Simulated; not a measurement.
# LiBeS3: what a guessed cell relaxes into, part 2 of 3

Aim: relax a trial structure of LiBeS3 and see where it ends.

DFT PBE, scalar-relativistic, plane waves, PAW. The steps go on from the part before.

## Step 4: Relaxation on the finer mesh

The end of the coarse run is made exact in the group found at a tolerance of 0.06 Å and reduced to its primitive cell.

Input file input.yaml:

```yaml
crystal:
  lattice:
    - [4.2929692035, 0.0, 0.0]
    - [0.0, 4.2929692035, 0.0]
    - [0.0, 0.0, 4.5430499477]
  atoms:
    - { symbol: Li, position: [0.0, 0.0, 0.0] }
    - { symbol: Be, position: [0.5, 0.5, 0.5] }
    - { symbol: S, position: [0.5, 0.5, 0.0] }
    - { symbol: S, position: [0.0, 0.5, 0.682724611] }
    - { symbol: S, position: [0.5, 0.0, 0.317275389] }
basis:
  ecutwfc: 420
kpoints:
  mp_grid: { grid: [10, 10, 8] }
hamiltonian:
  xc: pbe
scf:
  occupations: { method: gaussian, width: 0.1 }
output:
  forces: true
  stress: true
  eigenvalues: true
relax:
  adjacent_minimum: "off"
  f_tol: 0.01
  max_steps: 80
  cell: { stress_tol: 0.05 }
```

Command:

```console
dft run input.yaml --threads 1 --pin off --max-ram 2048MiB --backend cpu --events-out ev --progress --plain --runs-dir out
```

Output:

```text
Warning: RAYON_NUM_THREADS=1 ignored (pool sized by the plan → 1); use --threads N
Engine: dft, x86_64-unknown-linux-gnu
Pseudopotentials: kind: paw
Pseudopotential: Li, paw, valence charge 3, recommended cutoff 420 eV (normal), Li.paw
Pseudopotential: Be, paw, valence charge 2, recommended cutoff 420 eV (normal), Be.paw
Pseudopotential: S, paw, valence charge 6, recommended cutoff 420 eV (normal), S.paw
Functional definition: PBE
  parameter kappa = 0.804
  parameter beta = 0.06672455060314922
  exchange = pbe_x(kappa = kappa, mu = beta*pi^2/3)
  correlation = pbe_c(beta = beta)
Crystal: 5 atoms, lattice volume = 83.727 Å³
Basis set: ecut = 420 eV, 1647 PW (Γ), exchange–correlation on 60×60×64 points (8 copies of the dense FFT grid, shifted against one another)
Bands: 17, of which v1, the nominal top of the filled ones, is band 12 counted from 1 (11 counted from 0)
Symmetry: 8 space group operations
Space group: P-4m2 (ITA 115), of the structure as read, at distance tolerance 4.4e-5 Å
k-points: 105 of 800 (time reversal used)
Non-local potential: Li, projectors of the file, l = 0: 3, l = 1: 2, l = 2: 1
Non-local potential: Be, projectors of the file, l = 0: 2, l = 1: 2, l = 2: 1
Non-local potential: S, projectors of the file, l = 0: 2, l = 1: 2, l = 2: 2
PAW form: soft (Blöchl's): semilocal exchange-correlation on the pseudo side does not see the compensation charge
PAW one-centre angular grid: Li, 110 points (default); XC on 64 Gauss nodes
PAW one-centre angular grid: Be, 110 points (default); XC on 64 Gauss nodes
PAW one-centre angular grid: S, 110 points (default); XC on 64 Gauss nodes
Initial density: superposition of atomic densities (neutral atoms: chi_scale 0, normalization atom), corrected by the library's trained network
Initial wavefunctions: pseudopotential atomic-orbital guess
Functional: x = pbe(κ = 0.804, μ = 0.2195149727645171), c = pbe(β = 0.06672455060314922)
SCF iter   1: F=—  HF=-3004.224841 eV  |F-HF|=—  |Δ(HF+E_count)|=         —  Δρ=4.76e-3  dr2=3.20e-2  ethr=1.77e-3  ⟨swp⟩=6.9  Hψ=10233  notcnv=0
preconditioner: auto → Kerker (q_TF=auto, 2.200 Å⁻¹)  [metal: Δε(μ)=0.009 eV  Ē_g=9.984 eV  σ=0.100 eV  W_gap=0.05  n_scr=18 (ndim 8)  ℏωp=18.6 eV  f_vac=0.000  D(μ)=2.78/eV (n_scr^D=18)]
SCF iter   2: F=—  HF=-3004.218989 eV  |F-HF|=—  |Δ(HF+E_count)|=   5.85e-3  Δρ=2.11e-3  dr2=5.57e-3  ethr=1.39e-4  ⟨swp⟩=1.0  Hψ=2625  notcnv=0  defer=1
SCF iter   3: F=—  HF=-3004.218068 eV  |F-HF|=—  |Δ(HF+E_count)|=   9.21e-4  Δρ=6.68e-4  dr2=8.27e-4  ethr=2.42e-5  ⟨swp⟩=2.0  Hψ=2613  notcnv=0  defer=1
SCF iter   4: F=—  HF=-3004.217914 eV  |F-HF|=—  |Δ(HF+E_count)|=   1.54e-4  Δρ=2.04e-4  dr2=8.74e-5  ethr=3.60e-6  ⟨swp⟩=2.4  Hψ=2700  notcnv=0  defer=1
SCF iter   5: F=—  HF=-3004.218267 eV  |F-HF|=—  |Δ(HF+E_count)|=   3.53e-4  Δρ=6.67e-5  dr2=5.24e-6  ethr=3.80e-7  ⟨swp⟩=2.5  Hψ=2709  notcnv=0  defer=1
SCF iter   6: F=—  HF=-3004.218272 eV  |F-HF|=—  |Δ(HF+E_count)|=   5.05e-6  Δρ=1.68e-5  dr2=2.56e-7  ethr=2.28e-8  ⟨swp⟩=2.6  Hψ=2798  notcnv=0  defer=2
SCF iter   7: F=-3004.218272 eV  HF=-3004.218272 eV  |F-HF|=9.72e-9  |Δ(HF+E_count)|=   5.60e-7  Δρ=2.78e-6  dr2=9.34e-9  ethr=4.35e-10  ⟨swp⟩=8.0  Hψ=8384  notcnv=0
SCF 1 converged in 7 iterations: F = -3004.218272 eV  dr2 = 9.34e-9
relax step   1: F+E_penalty+E_count = -3004.21827241 eV  Δ(F+E_penalty+E_count) = +0.000e0 eV  max|allowed force component| = 1.727e-2 eV/Å  Δτ_max = 0.0000 Å  P = +0.193 GPa  Ω = 83.727 Å³  (7 SCF iters, dr2 threshold 1.00e-7 eV, accepted)
Crystal: 5 atoms, lattice volume = 83.961 Å³
Initial density: handed on by an earlier stage of this run
Initial wavefunctions: those handed on with the density
iter 1 solved again at ethr=2.66e-7 eV; its pass at ethr=3.10e-3 eV (dr2=6.12e-5 eV) is discarded
SCF iter   1: F=—  HF=-3004.218283 eV  |F-HF|=—  |Δ(HF+E_count)|=         —  Δρ=2.23e-4  dr2=6.32e-5  ethr=2.66e-7  ⟨swp⟩=2.7  Hψ=10017  notcnv=0
preconditioner: auto → Kerker (q_TF=auto, 2.199 Å⁻¹)  [metal: Δε(μ)=0.012 eV  Ē_g=9.972 eV  σ=0.100 eV  W_gap=0.07  n_scr=18 (ndim 8)  ℏωp=18.6 eV  f_vac=0.000  D(μ)=2.87/eV (n_scr^D=26)]
SCF iter   2: F=—  HF=-3004.218635 eV  |F-HF|=—  |Δ(HF+E_count)|=   3.52e-4  Δρ=1.20e-4  dr2=1.96e-5  ethr=2.66e-7  ⟨swp⟩=1.0  Hψ=1785  notcnv=0
SCF iter   3: F=—  HF=-3004.218629 eV  |F-HF|=—  |Δ(HF+E_count)|=   5.22e-6  Δρ=3.38e-5  dr2=1.89e-6  ethr=8.54e-8  ⟨swp⟩=2.1  Hψ=2749  notcnv=0
SCF iter   4: F=—  HF=-3004.218629 eV  |F-HF|=—  |Δ(HF+E_count)|=   2.30e-7  Δρ=1.19e-5  dr2=1.95e-7  ethr=8.21e-9  ⟨swp⟩=2.3  Hψ=2678  notcnv=0
SCF iter   5: F=-3004.218629 eV  HF=-3004.218629 eV  |F-HF|=1.00e-8  |Δ(HF+E_count)|=   9.02e-8  Δρ=3.95e-6  dr2=2.02e-8  ethr=7.11e-10  ⟨swp⟩=4.2  Hψ=5746  notcnv=0
SCF 2 converged in 5 iterations: F = -3004.218629 eV  dr2 = 2.02e-8
relax step   2: F+E_penalty+E_count = -3004.21862937 eV  Δ(F+E_penalty+E_count) = -3.570e-4 eV  max|allowed force component| = 1.324e-2 eV/Å  Δτ_max = 0.0031 Å  P = +0.048 GPa  Ω = 83.961 Å³  energy of the carried Pulay correction = -1.074e-5 eV  (5 SCF iters, dr2 threshold 1.64e-7 eV, accepted)
Crystal: 5 atoms, lattice volume = 84.267 Å³
iter 1 solved again at ethr=1.05e-6 eV; its pass at ethr=3.10e-3 eV (dr2=2.41e-4 eV) is discarded
SCF iter   1: F=—  HF=-3004.218800 eV  |F-HF|=—  |Δ(HF+E_count)|=         —  Δρ=5.30e-4  dr2=2.79e-4  ethr=1.05e-6  ⟨swp⟩=2.0  Hψ=10243  notcnv=0
preconditioner: auto → Kerker (q_TF=auto, 2.197 Å⁻¹)  [metal: Δε(μ)=0.021 eV  Ē_g=9.961 eV  σ=0.100 eV  W_gap=0.12  n_scr=18 (ndim 8)  ℏωp=18.5 eV  f_vac=0.000  D(μ)=2.95/eV (n_scr^D=26)]
SCF iter   2: F=—  HF=-3004.218747 eV  |F-HF|=—  |Δ(HF+E_count)|=   5.28e-5  Δρ=2.70e-4  dr2=7.38e-5  ethr=1.05e-6  ⟨swp⟩=1.8  Hψ=2358  notcnv=0
SCF iter   3: F=—  HF=-3004.219108 eV  |F-HF|=—  |Δ(HF+E_count)|=   3.61e-4  Δρ=6.89e-5  dr2=6.85e-6  ethr=3.21e-7  ⟨swp⟩=2.0  Hψ=2714  notcnv=0
SCF iter   4: F=—  HF=-3004.219110 eV  |F-HF|=—  |Δ(HF+E_count)|=   1.71e-6  Δρ=2.17e-5  dr2=6.90e-7  ethr=2.98e-8  ⟨swp⟩=2.1  Hψ=2784  notcnv=0
SCF iter   5: F=—  HF=-3004.219110 eV  |F-HF|=—  |Δ(HF+E_count)|=   2.30e-7  Δρ=5.95e-6  dr2=4.55e-8  ethr=3.00e-9  ⟨swp⟩=2.5  Hψ=2815  notcnv=0
SCF iter   6: F=-3004.219110 eV  HF=-3004.219110 eV  |F-HF|=2.30e-9  |Δ(HF+E_count)|=   4.58e-8  Δρ=1.43e-6  dr2=2.24e-9  ethr=1.65e-10  ⟨swp⟩=4.1  Hψ=5770  notcnv=0
SCF 3 converged in 6 iterations: F = -3004.219110 eV  dr2 = 2.24e-9
relax step   3: F+E_penalty+E_count = -3004.21911033 eV  Δ(F+E_penalty+E_count) = -4.810e-4 eV  max|allowed force component| = 9.964e-3 eV/Å  Δτ_max = 0.0057 Å  P = -0.125 GPa  Ω = 84.267 Å³  energy of the carried Pulay correction = -2.468e-5 eV  (6 SCF iters, dr2 threshold 3.80e-8 eV, accepted)
[... 11 lines left out ...]
relax step   4: F+E_penalty+E_count = -3004.22047515 eV  Δ(F+E_penalty+E_count) = -1.365e-3 eV  max|allowed force component| = 1.275e-2 eV/Å  Δτ_max = 0.0140 Å  P = -0.403 GPa  Ω = 84.831 Å³  energy of the carried Pulay correction = -5.026e-5 eV  (6 SCF iters, dr2 threshold 2.49e-7 eV, accepted)
[... 11 lines left out ...]
relax step   5: F+E_penalty+E_count = -3004.21721364 eV  Δ(F+E_penalty+E_count) = +3.262e-3 eV  max|allowed force component| = 1.339e-2 eV/Å  Δτ_max = 0.0704 Å  P = -1.067 GPa  Ω = 86.744 Å³  energy of the carried Pulay correction = -1.357e-4 eV  (6 SCF iters, dr2 threshold 5.00e-7 eV, rejected (line search))
[... 14 lines left out ...]
relax step   6: F+E_penalty+E_count = -3004.22525426 eV  Δ(F+E_penalty+E_count) = -4.779e-3 eV  max|allowed force component| = 1.681e-2 eV/Å  Δτ_max = 0.0173 Å  P = +0.375 GPa  Ω = 83.895 Å³  energy of the carried Pulay correction = -7.718e-6 eV  (10 SCF iters, accepted)
[... 10 lines left out ...]
relax step   7: F+E_penalty+E_count = -3004.22764933 eV  Δ(F+E_penalty+E_count) = -2.395e-3 eV  max|allowed force component| = 2.569e-3 eV/Å  Δτ_max = 0.0234 Å  P = +0.020 GPa  Ω = 84.654 Å³  energy of the carried Pulay correction = -4.224e-5 eV  (6 SCF iters, dr2 threshold 4.95e-7 eV, accepted)
[... 13 lines left out ...]
relax step   8: F+E_penalty+E_count = -3004.22118576 eV  Δ(F+E_penalty+E_count) = +6.464e-3 eV  max|allowed force component| = 4.277e-3 eV/Å  Δτ_max = 0.0192 Å  P = +0.556 GPa  Ω = 84.159 Å³  energy of the carried Pulay correction = -1.975e-5 eV  (7 SCF iters, dr2 threshold 7.92e-9 eV, rejected (line search))
[... 13 lines left out ...]
relax step   9: F+E_penalty+E_count = -3004.22779303 eV  Δ(F+E_penalty+E_count) = -1.437e-4 eV  max|allowed force component| = 4.938e-4 eV/Å  Δτ_max = 0.0054 Å  P = +0.004 GPa  Ω = 84.737 Å³  energy of the carried Pulay correction = -4.597e-5 eV  (9 SCF iters, accepted)
Basis set: ecut = 420 eV, 1695 PW (Γ), exchange–correlation on 60×60×60 points (8 copies of the dense FFT grid, shifted against one another)
Initial wavefunctions: pseudopotential atomic-orbital guess (no wavefunctions were taken with the density)
iter 1 solved again at ethr=2.12e-6 eV; its pass at ethr=3.10e-3 eV (dr2=4.87e-4 eV) is discarded
SCF iter   1: F=—  HF=-3004.227574 eV  |F-HF|=—  |Δ(HF+E_count)|=         —  Δρ=6.61e-5  dr2=1.17e-7  ethr=2.12e-6  ⟨swp⟩=2.4  Hψ=14030  notcnv=0
eigensolver tolerance schedule: the retry pair's looser diagonalisation over-reported the residual by 4148.29 of it (diagonalisation noise at an unbounded share of the residual, at the tolerance the schedule requests for it); recorded, not acted on — ethr = c·dr2/N_el stays at c = 1.0e-1
preconditioner: auto → Kerker (q_TF=auto, 2.195 Å⁻¹)  [metal: Δε(μ)=0.013 eV  Ē_g=9.954 eV  σ=0.100 eV  W_gap=0.07  n_scr=18 (ndim 8)  ℏωp=18.5 eV  f_vac=0.000  D(μ)=3.23/eV (n_scr^D=26)]
SCF iter   2: F=—  HF=-3004.227924 eV  |F-HF|=—  |Δ(HF+E_count)|=   3.51e-4  Δρ=3.38e-5  dr2=3.30e-8  ethr=5.10e-10  ⟨swp⟩=2.8  Hψ=3525  notcnv=0
SCF iter   3: F=—  HF=-3004.227939 eV  |F-HF|=—  |Δ(HF+E_count)|=   1.41e-5  Δρ=1.89e-6  dr2=1.91e-9  ethr=1.43e-10  ⟨swp⟩=2.0  Hψ=2990  notcnv=0
SCF iter   4: F=—  HF=-3004.227939 eV  |F-HF|=—  |Δ(HF+E_count)|=   1.77e-8  Δρ=5.27e-7  dr2=1.38e-10  ethr=8.30e-12  ⟨swp⟩=2.8  Hψ=3058  notcnv=0
SCF iter   5: F=-3004.227939 eV  HF=-3004.227939 eV  |F-HF|=4.46e-11  |Δ(HF+E_count)|=  4.84e-10  Δρ=1.73e-7  dr2=1.64e-11  ethr=1.00e-12  ⟨swp⟩=4.2  Hψ=5696  notcnv=0
SCF 10 converged in 5 iterations: F = -3004.227939 eV  dr2 = 1.64e-11
relax step  10: F+E_penalty+E_count = -3004.22793864 eV  Δ(F+E_penalty+E_count) = -1.456e-4 eV  max|allowed force component| = 4.472e-4 eV/Å  Δτ_max = 0.0000 Å  P = +0.007 GPa  Ω = 84.737 Å³  stress off target by 1.84e-2 GPa  SCF on the basis re-selected at this cell (its energy is not comparable with the rows above)  (5 SCF iters)
basis re-selected at this cell: Δ(F+E_penalty+E_count) = -1.456e-4 eV, ΔP = +0.003 GPa vs the last step (what re-selecting the basis moved, of the pressure what is left beyond the Pulay correction that the steps carried, after the strain that the cell walked since its last selection, with what the two solves' SCF thresholds leave and, on support functions, any second-order correction that the steps lacked; it is no measure of the basis error at this ecutwfc). The dense FFT grid was sized anew with the basis: this SCF ran on 30×30×30 points, the steps before it on 30×30×32, so part of this shift can come from that change (see relax.cell in the input reference). This SCF's stress stands 1.84e-2 GPa from its target on what of the cell is left free (relax.cell.stress_tol is 5.00e-2 GPa) and its largest allowed force component is 4.47e-4 eV/Å (relax.f_tol is 1.00e-2 eV/Å): within both
SCF converged after 5 iterations
Free energy (F): -3004.227939 eV
Harris-Foulkes:  -3004.227939 eV  (|F-HF|=4.46e-11)
Internal energy: -3004.211785 eV  (E = F + TS)
E sigma→0 (E₀):  -3004.219862 eV
Entropy (-TS):   -0.016154 eV (-3.231 meV/atom)
Fermi energy:    5.193987 eV
--- Per-component energies (eV) ---
  E_band       = -97.247406
  E_kinetic    = 357.447124
  E_local      = -482.747759  (includes V_loc(G=0)·N_el)
  E_nonlocal   = 58.120583
  E_hartree    = 146.426694
  E_xc         = -319.634878
  E_vxc        = -294.109368  (∫ρ·V_xc dr)
  E_paw        = -1881.042947  (= ΣΔE_a)
  E_vpaw       = -28.811386  (= ΣTr[D̂ρ^β])
  E_aug_tail   = 0.000017  (compensation charges beyond the density's cutoff)
  E_ewald      = -882.780618
  E_smearing   = -0.016154  (= −TS)
  E_closure    = 0.000000  (closes the sum)
  Σ components = -3004.227939   (vs F -3004.227939, Δ=0.00e0)
--- Forces (eV/Å), atoms counted from 1 ---
  atom   1  Li     0.00000000     0.00000000     0.00000000
  atom   2  Be     0.00000000     0.00000000     0.00000000
  atom   3  S      0.00000000     0.00000000     0.00000000
  atom   4  S      0.00000000     0.00000000    -0.00044715
  atom   5  S      0.00000000     0.00000000     0.00044715
  max |Σ_I F_I| component: 1.39e-16 eV/Å
--- Stress (GPa, compression-positive) ---
        0.018415      -0.000000      -0.000000
       -0.000000       0.018415       0.000000
       -0.000000       0.000000      -0.014600
  P = ⅓ Tr σ = 0.0074 GPa (0.074 kbar)
--- Band table (eV; the first three rows and the last of 105) ---
  k-point 0: bands = ["-40.4798", "-10.0713", "-6.8557", "-5.3788", "-0.7950", "-0.7950", "0.4103", "2.2372", "3.6172", "3.6172", "4.0687", "5.4976", "5.4976", "8.8235", "9.7472", "9.8925", "11.0558"]
  k-point 1: bands = ["-40.4798", "-10.0173", "-7.0022", "-5.3263", "-0.7203", "-0.7203", "0.4634", "2.2840", "3.4031", "3.4031", "3.9012", "5.4935", "5.4935", "8.6098", "9.8411", "10.5685", "11.4096"]
  k-point 2: bands = ["-40.4797", "-9.8699", "-7.3448", "-5.2204", "-0.5141", "-0.5141", "0.5847", "2.3742", "2.8829", "2.8829", "3.5442", "5.5134", "5.5134", "8.5273", "10.3825", "11.4008", "11.9183"]
  k-point 104: bands = ["-40.4796", "-8.6210", "-7.2882", "-7.2882", "-2.5072", "0.1934", "0.1934", "1.9495", "3.0762", "4.7001", "6.0333", "6.0333", "6.1099", "9.8722", "9.8722", "10.5886", "10.7836"]
--- Relaxed structure (9 steps of the walk, 7 accepted, 1 SCFs on fresh bases) ---
  F+E_penalty+E_count = -3004.22793864 eV   max|allowed force component| = 4.472e-4 eV/Å   (the final SCF, on the basis selected at the relaxed cell)
  cell:  # Å, volume = 84.7366 Å³
    - [4.422823748674638, 3.7798442224175527e-34, -4.6870068357977656e-32]
    - [3.7798442224175527e-34, 4.422823748674638, 0.0]
    - [-4.960041675323558e-32, 0.0, 4.33183173465035]
  atoms:
    - { symbol: Li, position: [-8.061777166354327e-33, 1.317042807589621e-82, 7.636823261672664e-20] }
    - { symbol: Be, position: [0.49999999999999994, 0.49999999999999994, 0.49999999999999994] }
    - { symbol: S, position: [0.49999999999999994, 0.49999999999999994, 7.636823261672663e-20] }
    - { symbol: S, position: [-1.197826657438289e-33, 0.49999999999999994, 0.6979133031569379] }
    - { symbol: S, position: [0.49999999999999994, -1.0691058840368783e-50, 0.30208669684306205] }
```

Run time: 76 s. Hardware: 1 thread of Intel Xeon 6975P-C (Granite Rapids), shared host; peak memory 0.53 GiB.

Relaxation path:

```csv
step,E - E(step 1) (eV/cell),largest force component (eV/Å),pressure (GPa),volume (Å³)
1,0.0000,0.0173,0.19,83.73
2,-0.0004,0.0132,0.05,83.96
3,-0.0008,0.0100,-0.12,84.27
4,-0.0022,0.0128,-0.40,84.83
5,0.0011,0.0134,-1.07,86.74
6,-0.0070,0.0168,0.38,83.90
7,-0.0094,0.0026,0.02,84.65
8,-0.0029,0.0043,0.56,84.16
9,-0.0095,0.0005,0.00,84.74
10,-0.0097,0.0004,0.01,84.74
```

Step 1 is the start. Step 10 repeats the geometry before it on a plane-wave basis chosen anew for that cell, so its energy need not be comparable with the rows above. Steps 5, 8 were tried and not accepted.

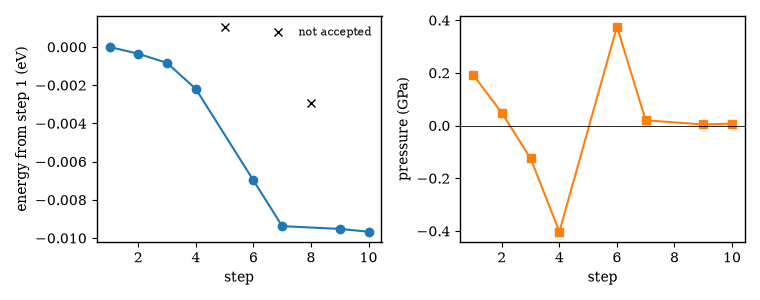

Energy and pressure along the relaxation.

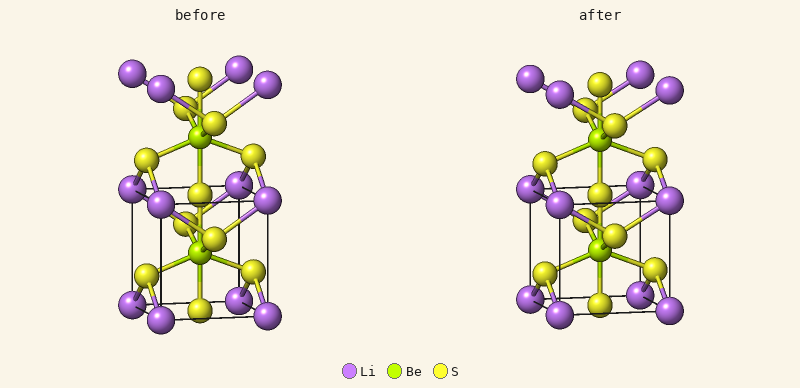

Before and after, at one scale.

|  | before | after | change |
| --- | --- | --- | --- |
| a (Å) | 4.293 | 4.423 | +3.0 % |
| b (Å) | 4.293 | 4.423 | +3.0 % |
| c (Å) | 4.543 | 4.332 | -4.6 % |
| volume (Å³/atom) | 16.75 | 16.95 | +1.2 % |
| shortest distance (Å) | 2.272 | 2.166 | -4.6 % |
| space group (0.01 Å) | P-4m2 | P-4m2 | same |

Forces and stress were held to the start's 8 operations: a distortion of lower symmetry was not tested.

(Continued in part 3 of 3.)
